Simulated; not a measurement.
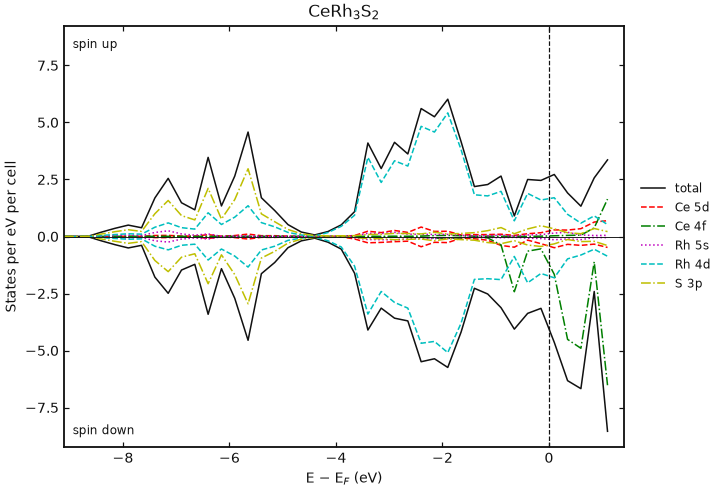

What does this figure show?

Density of states of CeRh₃S₂, space group P6/mmm, 6 atoms in the cell. Computed with an electronic-structure code: DFT with r2SCAN, PAW plane waves, spin-polarised, 5×5×7 k mesh, 500 eV cutoff, Gaussian smearing of 0.2 eV. Energies are counted from the Fermi level. The partial curves are projected on Löwdin-orthogonalised atomic shells. Spin-down states are drawn negative.

It is a metal. The density of states at the Fermi level is about 6.5 per eV and cell (mean within 0.25 eV), or 1.1 per atom. By projected weight, the states within 0.3 eV of the Fermi level are Rh 4d (55 %), Ce 4f (20 %) and S 3p (10 %). At the Fermi level spin up gives about 2.6 and spin down about 3.9 states per eV, a polarisation (up − down)/(up + down) of about −0.2. The two spin channels differ: the cell has a net moment of 1.4 μB, with spin down in the majority.

The run may have settled in a state above the lowest, so this need not be the ground state. The structure was built from a prototype or by substitution, so it need not be a known phase. Some starting moments didn't survive the run. The cell is at −10 GPa in this functional.

Cost: the run behind this (6 atoms in its input) took 6.5 min (wall time) on one thread (processor not recorded). The program was a development build.
